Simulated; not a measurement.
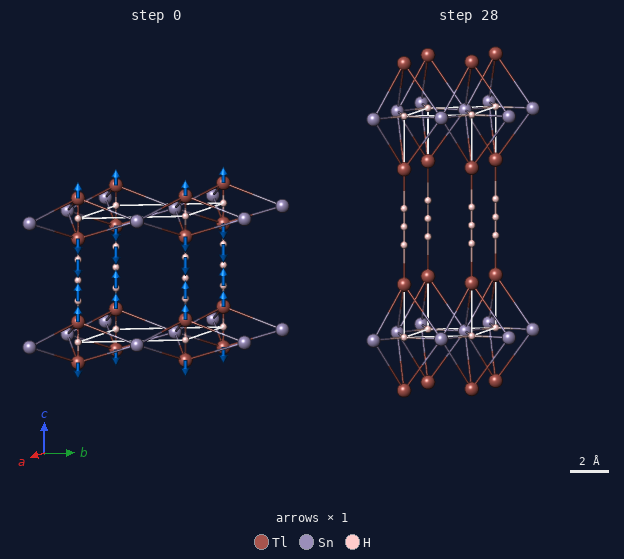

The structure of a crystal of Tl$_{2}$SnH$_{4}$ (a generated structure, set up in P-6m2) (coarse preliminary run) before (left) and after (right) a relaxation, at one scale. The blue arrows give the displacements (the part carried along by the change of the cell is left out), at their true length.

The picture is a ball-and-stick view of the cell of the calculation, seen slightly off an axis.

Method: DFT PBE, scalar-relativistic, plane waves, PAW. Settings: plane-wave cutoff 420 eV; k-point mesh 3 × 3 × 4; occupations gaussian; smearing width 0.1 eV; no spin polarisation; cell and atoms relaxed; force threshold 0.04 eV/Å; at most 70 steps.

Q: What changed between the two?

A: The energy falls by 5204 meV per atom in 24 accepted moves (28 points after the start). The largest force component goes from 34 to 0.0023 eV/Å. Pressure: 51.44 GPa at the start and 0.01 GPa at the end. The line search rejected the trial step at point 22 of the run, counted from 0. At 3 points the geometry stayed and the basis and grid were re-selected for the new cell (energy shift of 68.7 meV per atom at most each time). The largest moves relative to the cell, 1.01 Å, are those of H atoms. Largest moves by element: H 1.01 Å, Tl 0.90 Å. Sn stays in place. Cell: a = b 5.831 → 3.672 Å (−37.0 %), c 6.675 → 11.932 Å (+78.8 %). Volume −29.1 %. Near-neighbour distances that change, for instance: Tl–Tl 2.189 → 5.712 Å, H–Tl 1.095 → 2.856 Å, H–Sn 3.367 → 2.120 Å, H–Tl 1.127 → 2.128 Å. Near contacts open: H–Tl (1.09 → 2.86 Å), Tl–Tl (2.19 → 5.71 Å). The space group stays P-6m2 (No. 187).

The PBE cell relaxation behind this (7 atoms in its input) took 2.1 min of wall time on one thread of Arm Neoverse V2, with a peak memory of 0.39 GiB. The command was `dft run input.yaml --threads 1 --pin off --max-ram 2560MiB --backend cpu --events-out ev --progress --plain --runs-dir out`. The host was shared, and the program was a development build.
